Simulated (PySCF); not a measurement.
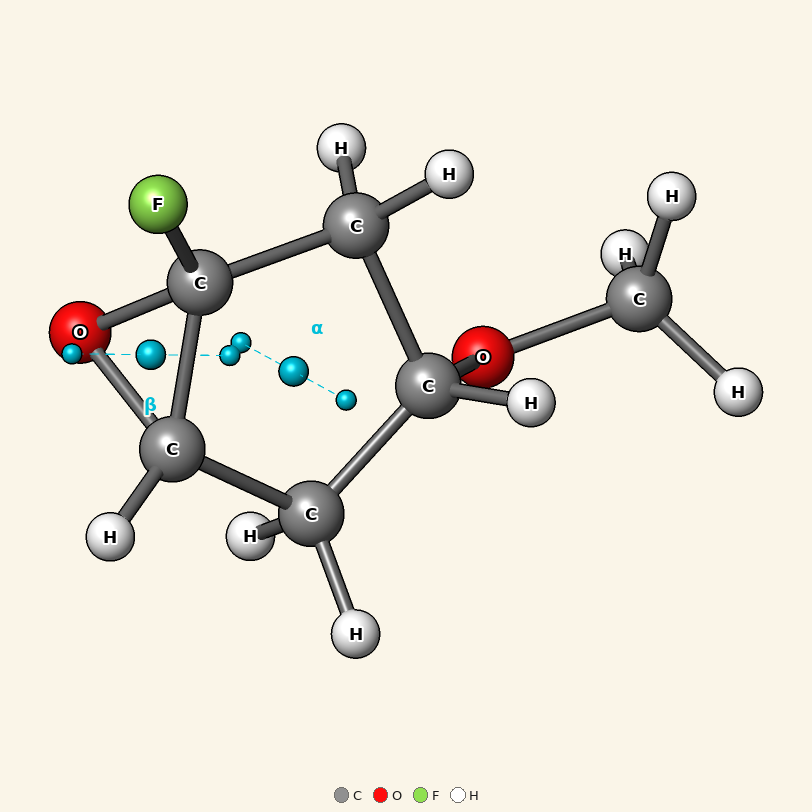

The small points mark where nucleus-independent chemical shifts (NICS) were computed: at the centre of each lettered ring and 1 Å above and below it. Geometry: a frame of a GFN2-xTB molecular-dynamics simulation, not a minimum. Method: GIAO PBE0/pcSseg-1 NMR shielding, non-relativistic, gas phase (PySCF 2.14.0).

Give NICS(0), NICS(1) and the out-of-plane component NICS(1)zz for each ring (means of the two sides).

```json
{"ring": "α", "members": "C5", "NICS(0)": "−6.9", "NICS(1)": "−3.5", "NICS(1)zz": "−0.1"}
{"ring": "β", "members": "C2O", "NICS(0)": "−43.9", "NICS(1)": "−5.9", "NICS(1)zz": "−18.2"}
```

Values in ppm.

What do the values say about the ring currents?

Answer. Ring α: weak, as in a non-aromatic ring. NICS is one index among several.

Cost: the PBE0/pcSseg-1 NMR shielding run behind this (18 atoms in its input) needed 79 s of wall time on one thread (processor not recorded).
